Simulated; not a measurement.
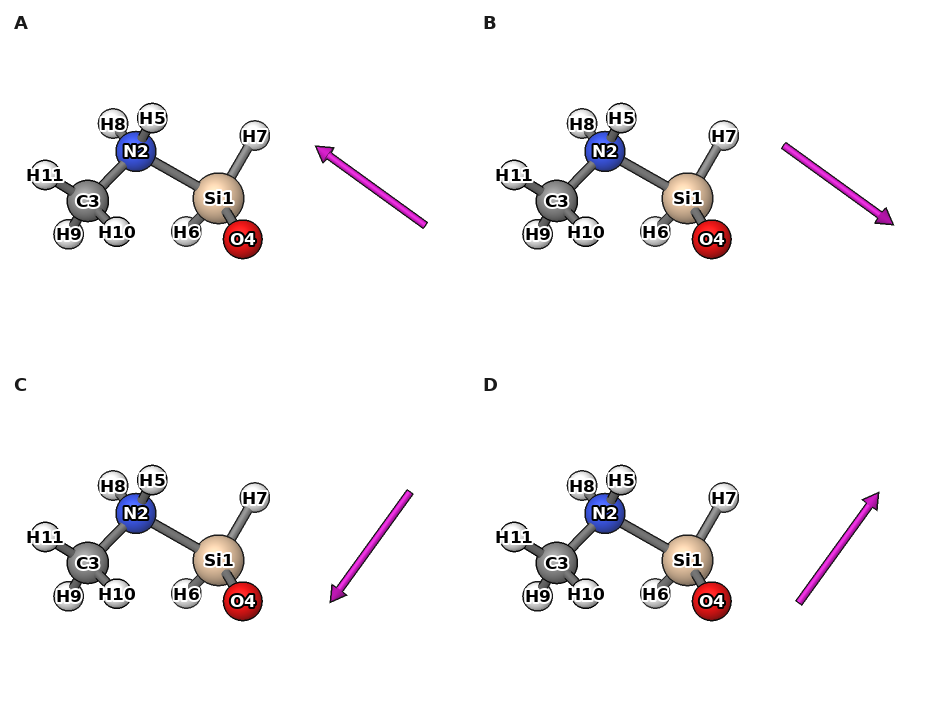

The same molecule four times, each with an arrow. Computed geometry: PBE0-D4/def2-TZVP optimisation. Properties computed with RKS PBE0-D4/def2-TZVP.

### Which arrow points along the dipole moment, from the negative to the positive end?

A. The dipole moment is 7.25 D; it points from the side of O4 to the side of H11 (the outermost atoms at the two ends).

Cost: the PBE0-D4/def2-TZVP vibrational analysis behind this (11 atoms in its input) needed 1.8 min on 4 threads (processor not recorded). The program was a development build.
